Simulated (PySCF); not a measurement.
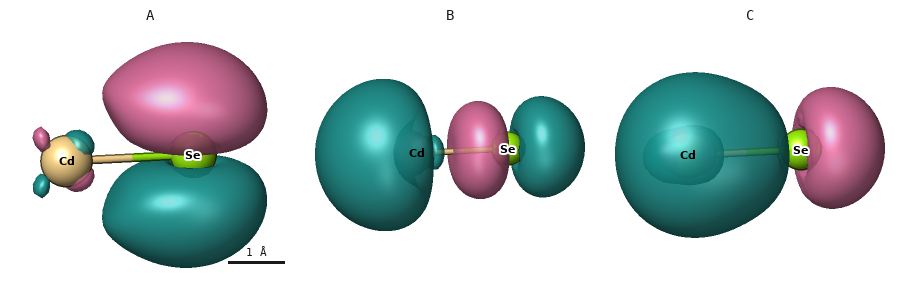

CdSe. Three frontier orbitals, each drawn at the value that holds 80 % of its norm (teal and pink are the two phases), in no order; of a degenerate pair one member is drawn.

Computed with PySCF, PBE0/x2c-TZVPPall, spin-free X2C-1e, Gaussian nucleus, at a bond length of 2.364 Å.

Label each orbital by symmetry, say whether it is occupied, and order them by energy.

Answer. Orbital C: σ, occupied, −8.39 eV; shared between the atoms (Cd 55 %, Se 45 %).
Orbital A: π, occupied, −6.01 eV; mainly on Se (90 %).
Orbital B: σ, empty, −4.05 eV; shared between the atoms (Cd 65 %, Se 35 %).
